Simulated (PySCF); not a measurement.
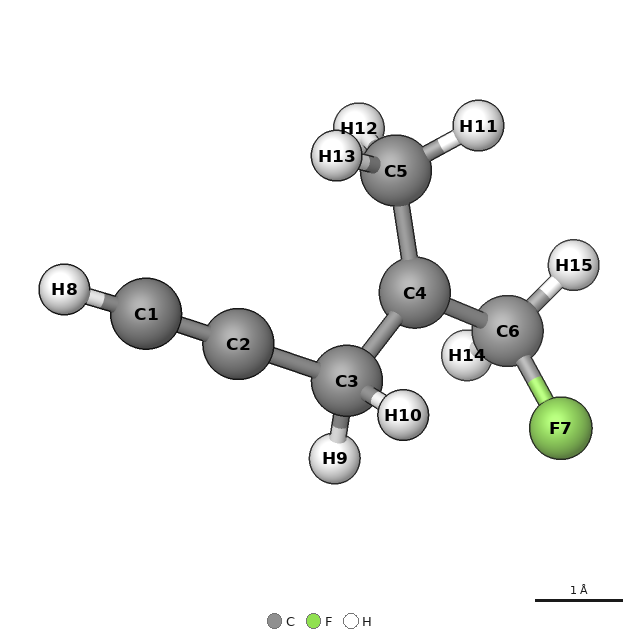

The species has charge +1 and is a spin singlet. Geometry: an image of a reaction path computed with GFN2-xTB, not a minimum.

> What is the geometry at C3?

C3 has 4 neighbours (C2 at 1.44, C4 at 1.45, H9 at 1.10, H10 at 1.11 Å); the arrangement is tetrahedral.

> Describe the coordination of atom 4.

C4 has 3 neighbours (C3 at 1.45, C5 at 1.44, C6 at 1.48 Å); the arrangement is trigonal planar.

> How are the neighbours of atom 6 arranged?

C6 has 4 neighbours (C4 at 1.48, F7 at 1.36, H14 at 1.11, H15 at 1.10 Å); the arrangement is tetrahedral.

> How are the neighbours of atom 2 arranged?

C2 has 2 neighbours (C1 at 1.20, C3 at 1.44 Å); the arrangement is linear.

> What is the dihedral angle C5–C4–C6–F7?

142° in size, that is anticlinal.

The PBE0/pcSseg-1 NMR shielding run behind this (15 atoms in its input) took 18 s on one thread of Intel Xeon Platinum 8488C, with a peak memory of 0.75 GiB. The host was shared with other jobs, which can slow a run.
